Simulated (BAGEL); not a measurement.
**B3LYP/6-31G(d) (density fitting with qzvpp-jkfit, spherical functions) run of SiPH5F+ (SMILES F[SiH2][PH3+])**

What is the energy change on altering one bond length of SiPH5F+ at B3LYP/6-31G* (density fitting with qzvpp-jkfit, spherical functions)? 

The results are computed with BAGEL 1.2.2.

2 further runs of the same task are left out: 1 that didn't finish, 1 set aside as unsound or not needed.

### Step 1. The molecule

SiPH5F+ has 8 atoms, charge +1, and is taken as a singlet. As SMILES, `F[SiH2][PH3+]`. The coordinates come from a GFN2-xTB relaxation.

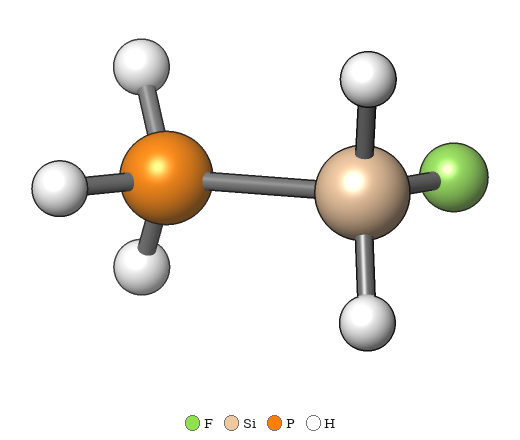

The structure, seen from a chosen angle (fluorine green, silicon light orange, phosphorus orange, hydrogen white).

### Step 2. The energy at B3LYP/6-31G(d) (density fitting with qzvpp-jkfit, spherical functions)

calc.json

```json
{ "bagel" : [

{
  "title" : "molecule",
  "basis" : "6-31gs.json",
  "df_basis" : "qzvpp-jkfit",
  "angstrom" : true,
  "geometry" : [
    { "atom" : "F", "xyz" : [      -1.676460,       1.335290,      -0.121770 ] },
    { "atom" : "Si", "xyz" : [      -0.534500,       0.647880,      -0.981780 ] },
    { "atom" : "P", "xyz" : [       0.511240,      -0.571550,       0.741360 ] },
    { "atom" : "H", "xyz" : [      -1.120430,      -0.364300,      -1.837800 ] },
    { "atom" : "H", "xyz" : [       0.444450,       1.642860,      -1.370230 ] },
    { "atom" : "H", "xyz" : [       1.041920,       0.144780,       1.792720 ] },
    { "atom" : "H", "xyz" : [       1.590120,      -1.337250,       0.363260 ] },
    { "atom" : "H", "xyz" : [      -0.256330,      -1.497690,       1.414240 ] }
  ]
},

{ "title" : "ks", "xc_func" : "b3lyp", "charge" : 1 },

{ "title" : "print", "file" : "orbitals.molden", "orbitals" : true }

]}
```

The basis set 6-31G* is read from a file made from the Basis Set Exchange's data (not shown).

Run with:

```
$ BAGEL_NUM_THREADS=1 BAGEL calc.json > calc.out
```

The log of the run:

```text
* using 1 threads per process

  ===============================================================
  ===============================================================

  *** Geometry ***

  { "atom" : "F", "xyz" : [     -3.168050,      2.523332,     -0.230112 ] },
  { "atom" : "Si", "xyz" : [     -1.010059,      1.224316,     -1.855295 ] },
  { "atom" : "P", "xyz" : [      0.966104,     -1.080073,      1.400967 ] },
  { "atom" : "H", "xyz" : [     -2.117306,     -0.688427,     -3.472939 ] },
  { "atom" : "H", "xyz" : [      0.839889,      3.104555,     -2.589359 ] },
  { "atom" : "H", "xyz" : [      1.968943,      0.273595,      3.387750 ] },
  { "atom" : "H", "xyz" : [      3.004891,     -2.527036,      0.686462 ] },
  { "atom" : "H", "xyz" : [     -0.484393,     -2.830224,      2.672526 ] },

  Number of auxiliary basis functions:      423

  Since a DF basis is specified, we compute 2- and 3-index integrals:
    o Being stored without compression. Storage requirement is 0.012 GB

  Number of basis functions:       60
  Number of electrons      :       43

    * METHOD: MOLECULE                             0.13

  *** Kohn-Sham DFT ***

    * Removing 12539 points whose weight is below 1.00e-10
    * Grid points: 106709

  === Nuclear Repulsion ===
   161.8529350609

       - DIIS with orbital gradients will be used.

  === KS iteration (b3lyp / 6-31gs.json) ===
      0       -714.97729707          0.13876633           0.23
      1       -704.66753810          0.11332572           0.22
      2       -677.02871643          0.18484401           0.21
      3       -726.02831663          0.12811417           0.22
      4       -730.07059582          0.10057934           0.21
      5       -730.68232150          0.09165100           0.22
      6       -731.23485695          0.08328620           0.22
      7       -715.33565653          0.13096526           0.22
      8       -732.33622823          0.05505565           0.22
      9       -733.19391883          0.02681152           0.22
     10       -733.43595259          0.00697276           0.22
     11       -733.45419013          0.00110367           0.21
     12       -733.45485220          0.00027523           0.22
     13       -733.45487361          0.00005346           0.22
     14       -733.45487456          0.00001789           0.21
     15       -733.45487465          0.00000284           0.22
     16       -733.45487465          0.00000078           0.22
     17       -733.45487465          0.00000022           0.22
     18       -733.45487465          0.00000005           0.21
     19       -733.45487465          0.00000001           0.22
    * SCF iteration converged.

    * Permanent dipole moment:
           (   -1.293682,     1.034612,    -0.120776) a.u.

    * METHOD: KS                                   4.71

    * METHOD: PRINT                                0.01

  ===============================================================
```

Wall time 5.1 s (1 thread of Arm Neoverse V2, shared host); peak memory 0.33 GiB.

### Step 3. The distorted shape

job.json

```json
{ "bagel" : [

{
  "title" : "molecule",
  "basis" : "6-31gs.json",
  "df_basis" : "qzvpp-jkfit",
  "angstrom" : "true",
  "geometry" : [
    { "atom" : "F", "xyz" : [      -1.756058,       1.227846,      -0.279466 ] },
    { "atom" : "Si", "xyz" : [      -0.614098,       0.540436,      -1.139476 ] },
    { "atom" : "P", "xyz" : [       0.431642,      -0.678994,       0.583664 ] },
    { "atom" : "H", "xyz" : [      -1.200028,      -0.471744,      -1.995496 ] },
    { "atom" : "H", "xyz" : [       0.364852,       1.535416,      -1.527926 ] },
    { "atom" : "H", "xyz" : [       1.041920,       0.144780,       1.792720 ] },
    { "atom" : "H", "xyz" : [       1.510522,      -1.444694,       0.205564 ] },
    { "atom" : "H", "xyz" : [      -0.335928,      -1.605134,       1.256544 ] }
  ]
},

{ "title" : "ks", "xc_func" : "b3lyp", "charge" : 1 },

{ "title" : "print", "file" : "orbitals.molden", "orbitals" : "true" }

]}
```

The basis set 6-31G* is read from a file made from the Basis Set Exchange's data (not shown).

Run with:

```
$ BAGEL_NUM_THREADS=1 BAGEL job.json > job.out
```

The log of the run:

```text
* using 1 threads per process

  ===============================================================
  ===============================================================

  *** Geometry ***

  { "atom" : "F", "xyz" : [     -3.318469,      2.320293,     -0.528114 ] },
  { "atom" : "Si", "xyz" : [     -1.160477,      1.021276,     -2.153298 ] },
  { "atom" : "P", "xyz" : [      0.815685,     -1.283113,      1.102965 ] },
  { "atom" : "H", "xyz" : [     -2.267724,     -0.891467,     -3.770941 ] },
  { "atom" : "H", "xyz" : [      0.689470,      2.901516,     -2.887362 ] },
  { "atom" : "H", "xyz" : [      1.968943,      0.273595,      3.387750 ] },
  { "atom" : "H", "xyz" : [      2.854473,     -2.730076,      0.388460 ] },
  { "atom" : "H", "xyz" : [     -0.634812,     -3.033264,      2.374524 ] },

  Number of auxiliary basis functions:      423

  Since a DF basis is specified, we compute 2- and 3-index integrals:
    o Being stored without compression. Storage requirement is 0.012 GB

  Number of basis functions:       60
  Number of electrons      :       43

    * METHOD: MOLECULE                             0.14

  *** Kohn-Sham DFT ***

    * Removing 12345 points whose weight is below 1.00e-10
    * Grid points: 106903

  === Nuclear Repulsion ===
   160.9057670109

       - DIIS with orbital gradients will be used.

  === KS iteration (b3lyp / 6-31gs.json) ===
      0       -714.93955513          0.13851273           0.24
      1       -704.65851616          0.10998394           0.23
      2       -677.25832809          0.18557862           0.23
      3       -725.44393006          0.13057995           0.23
      4       -729.25393547          0.11071748           0.23
      5       -729.76950791          0.10420460           0.23
      6       -729.78392327          0.10492917           0.23
      7       -704.57657959          0.10612789           0.23
      8       -713.10843051          0.14572385           0.23
      9       -727.45004379          0.11217438           0.23
     10       -722.71826320          0.12395343           0.22
     11       -722.53207384          0.12478525           0.23
     12       -721.37173276          0.14850169           0.23
     13       -681.53552111          0.12879456           0.23
     14       -716.85909510          0.12015110           0.23
     15       -724.38357092          0.10312526           0.23
     16       -728.72249953          0.09183099           0.23
     17       -723.84219045          0.12713939           0.23
     18       -724.61734165          0.10614499           0.23
     19       -681.46420356          0.12952644           0.23
     20       -724.60877580          0.10338248           0.23
     21       -724.81473511          0.09950345           0.23
     22       -728.77607723          0.09709799           0.23
     23       -728.48267036          0.09282606           0.23
     24       -725.17620584          0.09391896           0.23
     25       -682.05799476          0.13394232           0.23
     26       -727.56111828          0.09894925           0.23
     27       -727.30587486          0.09826721           0.23
     28       -729.42928423          0.08249538           0.23
     29       -728.77381455          0.08779339           0.23
     30       -730.10980435          0.07834439           0.23
     31       -705.13623613          0.20588509           0.23
     32       -733.07567203          0.03076118           0.23
     33       -733.42113352          0.00640952           0.23
     34       -733.43986664          0.00421452           0.22
     35       -733.44461853          0.00083741           0.22
     36       -733.44479974          0.00027365           0.22
     37       -733.44483423          0.00003858           0.23
     38       -733.44483484          0.00000540           0.23
     39       -733.44483485          0.00000126           0.23
     40       -733.44483485          0.00000034           0.23
     41       -733.44483485          0.00000021           0.23
     42       -733.44483485          0.00000004           0.22
     43       -733.44483485          0.00000001           0.22
    * SCF iteration converged.

    * Permanent dipole moment:
           (   -1.304137,     1.029055,    -0.141748) a.u.

    * METHOD: KS                                  10.40

    * METHOD: PRINT                                0.01

  ===============================================================
```

Wall time 11 s (1 thread of Arm Neoverse V2, shared host); peak memory 0.33 GiB.

### Step 4. Results

Level: B3LYP/6-31G* (density fitting with qzvpp-jkfit, spherical functions).

```
                                                         quantity          value
                                        first shape: total energy  -733.45487 Eh
                                         first shape: HOMO energy      -15.24 eV
                                         first shape: LUMO energy       -6.44 eV
                                       first shape: HOMO–LUMO gap        8.80 eV
                                    distorted shape: total energy  -733.44483 Eh
                                     distorted shape: HOMO energy      -15.19 eV
                                     distorted shape: LUMO energy       -6.72 eV
                                   distorted shape: HOMO–LUMO gap        8.47 eV
energy change with the P3–H6 bond stretched from 1.378 to 1.585 Å       0.273 eV
```

With the P3–H6 bond stretched from 1.378 to 1.585 Å the energy rises by 0.27 eV (26.4 kJ/mol). The first shape isn't relaxed at this level, so the change isn't measured from a minimum.
